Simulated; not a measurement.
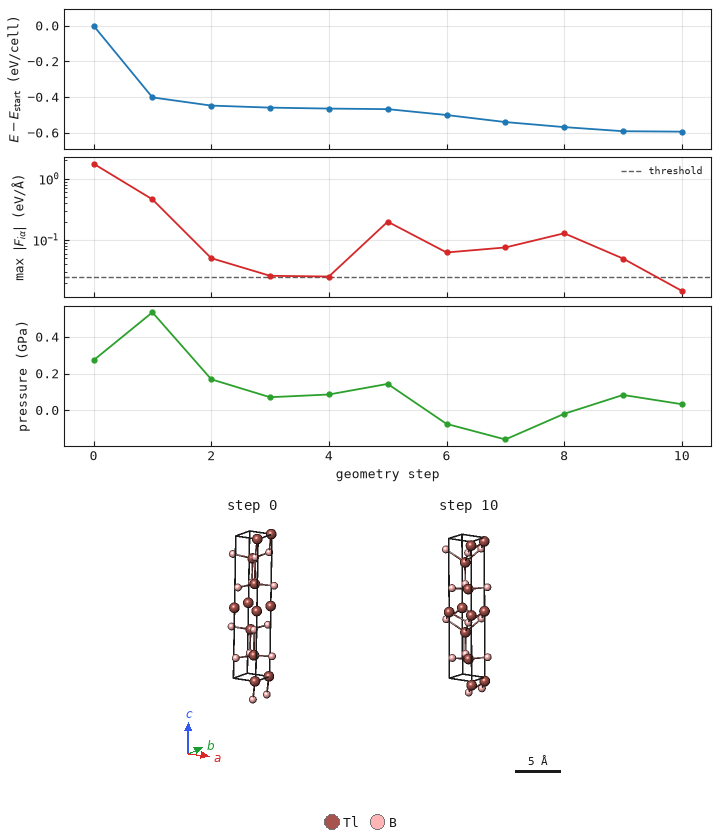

First and last geometry of a relaxation of crystalline Tl3B2 (a generated structure, set up in P1) (coarse preliminary run), with the history of the run. The picture is a ball-and-stick view of the cell of the calculation, seen slightly off an axis.

The calculation used DFT PBE, scalar-relativistic, plane waves, PAW. Set-up: plane-wave cutoff 420 eV; k-point mesh 6 × 6 × 2; occupations gaussian; smearing width 0.2 eV; no spin polarisation; cell and atoms relaxed; force threshold 0.025 eV/Å; at most 60 steps.

> What do the curves and the structures tell?

The run was cut off at its time limit before the relaxation converged, so the last structure is only a point on the way. The largest move relative to the cell is that of a B atom, 0.95 Å along +c. Largest moves by element: B 0.95 Å, Tl 0.45 Å. The drawn cell changes as follows: a 4.014 → 4.000 Å (−0.3 %), b 4.092 → 4.001 Å (−2.2 %), c 16.003 → 15.749 Å (−1.6 %), α 87.5° → 90.0°, β 89.8° → 90.0°, γ 119.2° → 120.0°; the volume changes by −4.8 %. Among the contacts that change: B–Tl 2.858 → 4.096 Å, B–Tl 3.014 → 4.096 Å, B–Tl 3.465 → 2.558 Å, B–Tl 3.439 → 2.558 Å. New bonds form: B–Tl (3.33 → 2.56 Å), B–Tl (3.36 → 2.56 Å), B–Tl (3.40 → 2.56 Å), B–Tl (3.44 → 2.56 Å). Bond angles that change, for instance: B–Tl–B 91.3° → 120.8°, B–Tl–B 124.2° → 96.2°, Tl–B–Tl 124.2° → 96.2°. The space group (tolerance 0.01 Å) goes from P1 (No. 1) to P3m1 (No. 156). The energy falls by 0.594 eV per cell of the calculation in 10 geometry steps. The largest force component goes from 1.8 to 0.015 eV/Å. The pressure goes from 0.27 to 0.03 GPa. The run took 7.6 min on 1 thread of Arm Neoverse V2, with other jobs on the host, peak memory 0.67 GiB.

```csv
step,"E − E(0), meV/atom","largest force component, eV/Å","pressure, GPa","volume, Å³/atom"
0,0.00,1.7601,0.27,22.924
1,-40.20,0.4605,0.53,22.531
2,-44.79,0.0504,0.17,22.664
3,-45.93,0.0260,0.07,22.604
4,-46.47,0.0253,0.09,22.674
5,-46.78,0.1990,0.14,22.859
6,-50.08,0.0625,-0.07,22.685
7,-54.02,0.0754,-0.16,22.494
8,-56.85,0.1286,-0.02,22.137
9,-59.16,0.0497,0.08,21.882
10,-59.41,0.0147,0.03,21.833
```
